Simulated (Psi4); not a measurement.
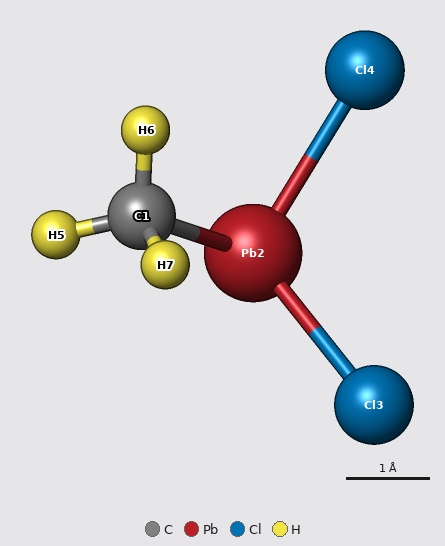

*The structure (ball-and-stick view, seen at a tilt; atoms are numbered from 1 in the order of the input). Sticks mark near contacts.*

# Run report: CH$_{3}$Cl$_{2}$Pb (charge −1), property calculation

The run: property calculation of CH$_{3}$Cl$_{2}$Pb, charge −1. Method and program: wB97X-D/def2-SVP, RKS, core potentials def2 (Psi4 1.11).

The geometry comes from this level: GFN2-xTB.

Output
```
Psi4 1.11 release

   => Loading Basis Set <=

    Name: DEF2-SVP
    Role: ORBITAL
    Keyword: BASIS

    !!!  WARNING: ECP capability is in beta. Please check occupations closely.  !!!

   => WB97X-D: Empirical Dispersion <=

    Chai and Head-Gordon Dispersion Correction

        s6 =       1.000000

         ---------------------------------------------------------
                                   SCF
                              RKS Reference
                        1 Threads,   1525 MiB Core
         ---------------------------------------------------------

  ==> Geometry <==

    Molecular point group: c1
    Full point group: C1

    Geometry (in Bohr), charge = -1, multiplicity = 1:

       Center              X                  Y                   Z               Mass
    ------------   -----------------  -----------------  -----------------  -----------------
         C           -4.324929216229    -0.007283546386     1.167221921901    12.000000000000
         PB          -0.176640226229    -0.000820686386    -0.670876878099   207.976652500000
         CL           1.494690253771    -3.966203086386     1.732835851901    34.968852682000
         CL           1.474394593771     3.974407183614     1.731380761901    34.968852682000
         H           -5.740447466229    -0.277627766386    -0.306121948099     1.007825032230
         H           -4.754974186229     1.759799343614     2.114938471901     1.007825032230
         H           -4.575941536229    -1.510749656386     2.537556821901     1.007825032230

  Running in c1 symmetry.

  Rotational constants: A =      0.07591  B =      0.04412  C =      0.03660 [cm^-1]
  Rotational constants: A =   2275.67289  B =   1322.81495  C =   1097.33838 [MHz]
  Nuclear repulsion =  280.760177241920758

  Charge       = -1
  Multiplicity = 1
  Electrons    = 66
  Nalpha       = 33
  Nbeta        = 33

  ==> Algorithm <==

  SCF Algorithm Type is PK.
  DIIS enabled.
  MOM disabled.
  Fractional occupation disabled.
  Guess Type is SAD.
  Energy threshold   = 1.00e-06
  Density threshold  = 1.00e-06
  Integral threshold = 1.00e-12

  ==> Primary Basis <==

  Basis Set: DEF2-SVP
    Blend: DEF2-SVP
    Number of shells: 41
    Number of basis functions: 91
    Number of Cartesian functions: 96
    Spherical Harmonics?: true
    Max angular momentum: 2

  Core potential: DEF2-SVP
    Number of shells: 4
    Number of ECP primitives: 18
    Number of ECP core electrons: 60
    Max angular momentum: 3

  ==> DFT Potential <==

   => LibXC <=

    Version 7.1.2

   => Composite Functional: WB97X-D <=

    wB97X-D Hyb-GGA Exchange-Correlation Functional

    Deriv               =              1
    GGA                 =           TRUE
    Meta                =          FALSE

    Exchange Hybrid     =           TRUE
    MP2 Hybrid          =          FALSE

   => Exchange-Correlation Functionals <=

    1.0000   wB97X-D range-separated functional

   => Exact (HF) Exchange <=

    0.7780            HF,LR [omega = 0.2000]
    0.2220               HF

   => LibXC Density Thresholds  <==

    XC_HYB_GGA_XC_WB97X_D:  1.00E-14

   => Molecular Quadrature <=

    Radial Scheme          =       TREUTLER
    Pruning Scheme         =           NONE
    Nuclear Scheme         =       TREUTLER

    Blocking Scheme        =         OCTREE
    BS radius alpha        =              1
    Pruning alpha          =              1
    Radial Points          =             99
    Spherical Points       =            590
    Total Points           =         384705
    Total Blocks           =           2805
    Max Points             =            256
    Max Functions          =             85
    Weights Tolerance      =       1.00E-15

  ==> Integral Setup <==

  Using in-core PK algorithm.
   Calculation information:
      Number of atoms:                   7
      Number of AO shells:              41
      Number of primitives:             86
      Number of atomic orbitals:        96
      Number of basis functions:        91

      Integral cutoff                 1.00e-12
      Number of threads:                 1

  Performing in-core PK
  Using 26290173 doubles for integral storage.
  We computed 290946 shell quartets total.
  Whereas there are 371091 unique shell quartets.

  Computing range-separated integrals for PK
  We computed 290946 wK shell quartets total.
  Whereas there are 371091 wK unique shell quartets.

  ==> DiskJK: Disk-Based J/K Matrices <==

    J tasked:                  Yes
    K tasked:                  Yes
    wK tasked:                 Yes
    Omega:               2.000E-01
    Memory [MiB]:              523
    Schwarz Cutoff:          1E-12

  Cached 50.0% of DFT collocation blocks in 0.339 [GiB].

  Minimum eigenvalue in the overlap matrix is 1.4173099601E-02.
  Reciprocal condition number of the overlap matrix is 2.8352864348E-03.
    Using symmetric orthogonalization.

  ==> Pre-Iterations <==

  SCF Guess: Superposition of Atomic Densities via on-the-fly atomic UHF (no occupation information).

   -------------------------
    Irrep   Nso     Nmo
   -------------------------
     A         91      91
   -------------------------
    Total      91      91
   -------------------------

  ==> Iterations <==

                        Total Energy        Delta E     RMS |[F,P]|

   @RKS iter SAD: -1150.84792537229828   -1.15085e+03   0.00000e+00
   @RKS iter   1: -1152.80629960026909   -1.95837e+00   7.59324e-03 DIIS/ADIIS
   @RKS iter   2: -1152.89094690713728   -8.46473e-02   6.25654e-03 DIIS/ADIIS
   @RKS iter   3: -1153.07494120507567   -1.83994e-01   7.55432e-04 DIIS/ADIIS
   @RKS iter   4: -1153.07781848712534   -2.87728e-03   1.98800e-04 DIIS/ADIIS
   @RKS iter   5: -1153.07814768162575   -3.29195e-04   5.74731e-05 DIIS
   @RKS iter   6: -1153.07818794817217   -4.02665e-05   2.09457e-05 DIIS
   @RKS iter   7: -1153.07819405809505   -6.10992e-06   6.09571e-06 DIIS
   @RKS iter   8: -1153.07819478991178   -7.31817e-07   2.13875e-06 DIIS
   @RKS iter   9: -1153.07819488711107   -9.71993e-08   5.39760e-07 DIIS
  Energy and wave function converged.

  ==> Post-Iterations <==

   Electrons on quadrature grid:
      Ntotal   =   65.9999968520 ; deviation = -3.148e-06

    Orbital Energies [Eh]
    ---------------------

    Doubly Occupied:

       1A   -101.434672     2A   -101.434503     3A    -10.115217
       4A     -9.340428     5A     -9.340257     6A     -7.090570
       7A     -7.090404     8A     -7.087013     9A     -7.086844
      10A     -7.086630    11A     -7.086456    12A     -5.435908
      13A     -3.262243    14A     -3.261789    15A     -3.255238
      16A     -0.764282    17A     -0.758190    18A     -0.754508
      19A     -0.750792    20A     -0.750474    21A     -0.667001
      22A     -0.656099    23A     -0.598734    24A     -0.395997
      25A     -0.314878    26A     -0.311625    27A     -0.218221
      28A     -0.204089    29A     -0.194153    30A     -0.181620
      31A     -0.179212    32A     -0.172838    33A     -0.119068

    Virtual:

      34A      0.197438    35A      0.221807    36A      0.246068
      37A      0.314902    38A      0.359704    39A      0.371730
      40A      0.460970    41A      0.462548    42A      0.478628
      43A      0.503206    44A      0.558748    45A      0.559225
      46A      0.591221    47A      0.692511    48A      0.728967
      49A      0.777037    50A      0.778066    51A      0.845356
      52A      0.876934    53A      0.884988    54A      0.918872
      55A      0.942344    56A      0.947581    57A      1.082114
      58A      1.086404    59A      1.094876    60A      1.095518
      61A      1.096889    62A      1.100256    63A      1.111701
      64A      1.117113    65A      1.122275    66A      1.146136
      67A      1.156591    68A      1.205987    69A      1.228522
      70A      1.281887    71A      1.287161    72A      1.427341
      73A      1.431755    74A      1.494252    75A      1.535235
      76A      1.794523    77A      1.942011    78A      1.988345
      79A      1.996938    80A      2.197429    81A      2.207455
      82A      2.508791    83A      2.696199    84A      2.698964
      85A      2.940240    86A      3.191614    87A      3.202901
      88A     20.596536    89A     20.810122    90A     20.922150
      91A     56.886122

    Final Occupation by Irrep:
              A
    DOCC [    33 ]
    NA   [    33 ]
    NB   [    33 ]

  @RKS Final Energy: -1153.07819488711107

   => Energetics <=

    Nuclear Repulsion Energy =            280.7601772419207578
    One-Electron Energy =               -2234.1670922363628051
    Two-Electron Energy =                 857.1863963890440345
    DFT Exchange-Correlation Energy =     -56.8548982438476855
    Empirical Dispersion Energy =          -0.0027780378655035
    VV10 Nonlocal Energy =                  0.0000000000000000
    Total Energy =                      -1153.0781948871110671

Computation Completed

Properties will be evaluated at   0.000000,   0.000000,   0.000000 [a0]

Properties computed using the SCF density matrix

 Multipole Moments:

 ------------------------------------------------------------------------------------
     Multipole            Electronic (a.u.)      Nuclear  (a.u.)        Total (a.u.)
 ------------------------------------------------------------------------------------

 L = 1.  Multiply by 2.5417464519 to convert [e a0] to [Debye]
 Dipole X            :         -6.2408075            5.5674189           -0.6733885
 Dipole Y            :         -0.0534649            0.0491352           -0.0043297
 Dipole Z            :        -57.2440661           55.4820960           -1.7619701
 Magnitude           :                                                    1.8862686

 ------------------------------------------------------------------------------------

	total time  =          9 seconds =       0.15 minutes

Properties will be evaluated at   0.000000,   0.000000,   0.000000 [a0]
OEProp: No title given, name of density matrix used for the following properties is 'SCF density'

 Multipole Moments:

 ------------------------------------------------------------------------------------
     Multipole            Electronic (a.u.)      Nuclear  (a.u.)        Total (a.u.)
 ------------------------------------------------------------------------------------

 L = 1.  Multiply by 2.5417464519 to convert [e a0] to [Debye]
 Dipole X            :         -6.2408075            5.5674189           -0.6733885
 Dipole Y            :         -0.0534649            0.0491352           -0.0043297
 Dipole Z            :        -57.2440661           55.4820960           -1.7619701
 Magnitude           :                                                    1.8862686

 L = 2.  Multiply by 1.3450342976 to convert [e a0^2] to [Debye ang]
 Quadrupole XX       :       -317.4273642          264.3532252          -53.0741390
 Quadrupole XY       :          0.8484067           -0.8316073            0.0167994
 Quadrupole XZ       :        -40.7132347           39.8347109           -0.8785238
 Quadrupole YY       :       -603.3248024          541.4102181          -61.9145843
 Quadrupole YZ       :         -0.0910943            0.0777108           -0.0133835
 Quadrupole ZZ       :       -181.3627640          131.0887697          -50.2739943
 Traceless XX        :         49.9442793          -47.9308458            2.0134335
 Traceless YY        :       -235.9531589          229.1261471           -6.8270118
 Traceless ZZ        :        186.0088795         -181.1953013            4.8135782

 ------------------------------------------------------------------------------------
  Mulliken Charges: (a.u.)
   Center  Symbol    Alpha    Beta     Spin     Total
       1     C     3.20142  3.20142  0.00000 -0.40284
       2    PB    10.76887 10.76887  0.00000  0.46226
       3    CL     8.77209  8.77209  0.00000 -0.54419
       4    CL     8.77233  8.77233  0.00000 -0.54465
       5     H     0.50584  0.50584  0.00000 -0.01169
       6     H     0.49065  0.49065  0.00000  0.01869
       7     H     0.48879  0.48879  0.00000  0.02241

   Total alpha = 33.00000, Total beta = 33.00000, Total charge = -1.00000

  Lowdin Charges: (a.u.)
   Center  Symbol    Alpha    Beta     Spin     Total
       1     C     3.17175  3.17175  0.00000 -0.34349
       2    PB    10.94385 10.94385  0.00000  0.11230
       3    CL     8.69434  8.69434  0.00000 -0.38869
       4    CL     8.69447  8.69447  0.00000 -0.38894
       5     H     0.50244  0.50244  0.00000 -0.00488
       6     H     0.49691  0.49691  0.00000  0.00618
       7     H     0.49624  0.49624  0.00000  0.00752

  Total alpha = 33.00000, Total beta = 33.00000, Total charge = -1.00000

  Variable Map:
  ----------------------------------------------------------------------------
  "CURRENT ENERGY"                       =>   -1153.078194887111
  "CURRENT REFERENCE ENERGY"             =>   -1153.078194887111
  "DD SOLVATION ENERGY"                  =>       0.000000000000
  "DFT FUNCTIONAL TOTAL ENERGY"          =>   -1153.075416849246
  "DFT TOTAL ENERGY"                     =>   -1153.078194887111
  "DFT VV10 ENERGY"                      =>       0.000000000000
  "DFT XC ENERGY"                        =>     -56.854898243848
  "DISPERSION CORRECTION ENERGY"         =>      -0.002778037866
  "GRID ELECTRONS ALPHA"                 =>      32.999998425982
  "GRID ELECTRONS BETA"                  =>      32.999998425982
  "GRID ELECTRONS TOTAL"                 =>      65.999996851963
  "NUCLEAR REPULSION ENERGY"             =>     280.760177241921
  "ONE-ELECTRON ENERGY"                  =>   -2234.167092236363
  "PCM POLARIZATION ENERGY"              =>       0.000000000000
  "PE ENERGY"                            =>       0.000000000000
  "SCF ITERATION ENERGY"                 =>   -1153.078194887111
  "SCF ITERATIONS"                       =>       9.000000000000
  "SCF TOTAL ENERGY"                     =>   -1153.078194887111
  "TWO-ELECTRON ENERGY"                  =>     857.186396389044
  "WB97X-D DISPERSION CORRECTION ENERGY" =>      -0.002778037866
  "XC GRID RADIAL POINTS"                =>      99.000000000000
  "XC GRID SPHERICAL POINTS"             =>     590.000000000000
  "XC GRID TOTAL POINTS"                 =>  384705.000000000000

  Array Variable Map:
  ----------------------------------------------------------------------------
  "CURRENT DIPOLE"                       =>      -0.673388526607 ... -1.761970065625 1 by 3
  "DIPOLE"                               =>      -0.673388526607 ... -1.761970065625 1 by 3
  "QUADRUPOLE"                           =>     -53.074139001849 ... -50.273994299980 1 by 6
  "SCF DIPOLE"                           =>      -0.673388526607 ... -1.761970065625 1 by 3
  "SCF TOTAL ENERGIES"                   =>   -1150.847925372298 ... -1153.078194887111 1 by 10

    Psi4 run time: 0:00:09.00
```

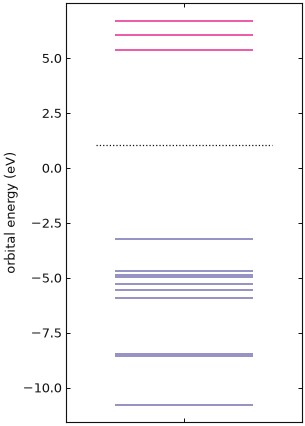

*Orbital energies near the frontier; the dotted line parts filled from empty levels, and levels within 0.02 eV of each other stand side by side.*

Highest filled −3.24 eV, lowest empty 5.37 eV, 8.61 eV apart.

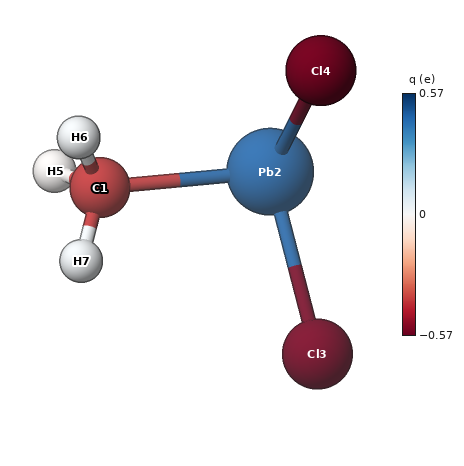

*Mulliken charges, as the colour of each atom (ball-and-stick view, seen at a tilt; atoms are numbered from 1 in the order of the input).*

By element: C −0.40, Pb +0.46, Cl −0.54 and H −0.01 to +0.02 e.

This output came from the following input.

The input (input.inp)
```
memory 1600 mb

molecule mol {
  -1 1
  C     -1.95295636    -0.00321253    -0.01948308
  Pb     2.19533263     0.00325033    -1.85758188
  Cl     3.86666311    -3.96213207     0.54613085
  Cl     3.84636745     3.97847820     0.54467576
  H     -3.36847461    -0.27355675    -1.49282695
  H     -2.38300133     1.76387036     0.92823347
  H     -2.20396868    -1.50667864     1.35085182
  units bohr
  symmetry c1
}

set {
  reference            rks
  puream               true
  scf_type             pk
  dft_radial_points    99
  dft_spherical_points 590
}

result, w = energy('wb97x-d/def2-SVP', return_wfn=True)
oeprop(w, 'DIPOLE', 'QUADRUPOLE', 'MULLIKEN_CHARGES', 'LOWDIN_CHARGES')
print_variables()
```

Launch command:
```bash
psi4 input.inp input.out -n 1
```

Results in brief

```csv
quantity,value
outcome,converged
total energy,−1153.078195 hartree
dispersion energy,−0.002778 hartree
basis functions,91
HOMO,−3.24 eV
LUMO,5.37 eV
hardware,"1 thread of Intel Xeon (Granite Rapids), 128 GiB of memory available, shared host"
wall time,9.9 s
peak memory,0.78 GiB
```
